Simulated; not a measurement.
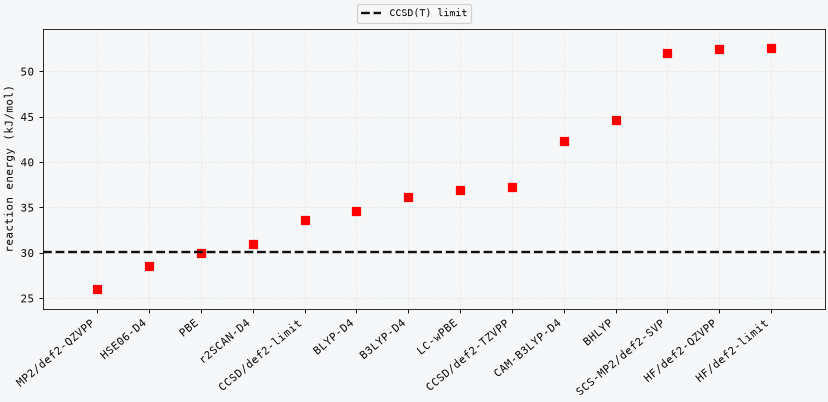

Electronic reaction energy of C₂H₄BClO (OB1CC1Cl) + H₂S (S) → C₂H₄BClS (SB1CC1Cl) + H₂O (O) (SMILES in brackets) at several levels (functionals in def2-TZVPP unless a basis is named), isolated molecules at PBE0-D4 triple-zeta geometries, minima by their frequencies, no zero-point or thermal terms. The line is frozen-core CCSD(T) at the basis limit (MP2 extrapolated from triple and quadruple zeta, plus CCSD(T) less MP2 in a smaller set). No dispersion term is added to PBE, LC-wPBE and BHLYP. The distance of MP2/def2-QZVPP, CCSD/def2-TZVPP and SCS-MP2/def2-SVP to the limit includes basis error.

Question: Which level comes closest to the line (CCSD(T) limit), and which misses most?

Answer: Closest PBE (30.0 kJ/mol), against 30.1 kJ/mol; farthest HF/def2-limit (52.6 kJ/mol).

Question: What range do the values span, the line included?

Answer: From 26.0 kJ/mol (MP2/def2-QZVPP) to 52.6 kJ/mol (HF/def2-limit).
